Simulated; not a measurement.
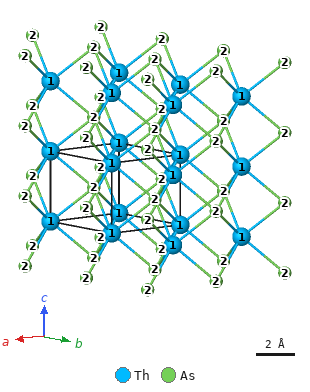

This is the input geometry for a relaxation of a crystal of ThAs (built on the WC type) (coarse preliminary run). Style: ball-and-stick. Shown: the cell of the calculation, repeated 1 × 2 × 2 with one cell outlined, from a free direction.

Case: volume 26.440 Å^3/atom.

Theory: DFT PBEsol, scalar-relativistic, plane waves, PAW.

Input file:
```yaml
crystal:
  lattice:
    - [3.9808198434, 0.0, 0.0]
    - [-1.9904099217, 3.4474911123, 0.0]
    - [0.0, 0.0, 3.8531695563]
  atoms:
    - { symbol: Th, position: [0.0, 0.0, 0.0] }
    - { symbol: As, position: [0.6666666667, 0.3333333333, 0.5] }
basis:
  ecutwfc: 420
  ecutrho_ratio: 4
kpoints:
  mp_grid: { grid: [6, 6, 4] }
hamiltonian:
  xc: pbesol
scf:
  occupations: { method: gaussian, width: 0.05 }
output:
  forces: true
  stress: true
  eigenvalues: true
relax:
  f_tol: 0.04
  max_steps: 40
  cell: { stress_tol: 0.4, fix: [volume] }
```

Run as
```bash
dft run input.yaml --threads 4 --pin off --max-ram 4096MiB --backend cpu --events-out ev --progress --plain --runs-dir out
```

**Where does the relaxation end?**

The atoms keep their places relative to the cell (all moves are under 0.005 Å). The drawn cell changes at constant volume: a = b 3.981 → 3.971 Å (−0.3 %), c 3.853 → 3.873 Å (+0.5 %). The space group stays P-6m2 (No. 187). After 1 accepted move (3 points after the start) the energy has fallen by 0.4 meV per atom. All forces vanish by symmetry, so only the cell relaxes. Pressure: 0.13 GPa at the start and −0.03 GPa at the end. The line search rejected the trial step at point 1 of the run. The SCF was repeated once at an unchanged geometry on a basis and grid sized afresh for the cell, which shifted the energy by less than 0.05 meV per atom at most.

Step by step:

| step | E − E(0), meV/atom | pressure, GPa | note |
| --- | --- | --- | --- |
| 0 | 0.00 | 0.13 |  |
| 1 | 0.23 | -0.23 | rejected |
| 2 | -0.39 | -0.03 |  |
| 3 | -0.39 | -0.03 | same geometry, new basis |

Final geometry:

```xyz
2
Lattice="3.9707 0.0000 0.0000 -1.9854 3.4388 0.0000 0.0000 0.0000 3.8728" Properties=species:S:1:pos:R:3 pbc="T T T"
Th    1.9854    3.4388    0.0000
As    1.9854    1.1463    1.9364
```

Limits of the set-up: the k-point mesh is coarse for a cell with partly filled bands.

Timing: the PBEsol fixed-volume relaxation behind this (2 atoms in its input) took 3.2 s (wall time) on 4 threads of Arm Neoverse V1. The host was shared with other jobs. The program was a development build.
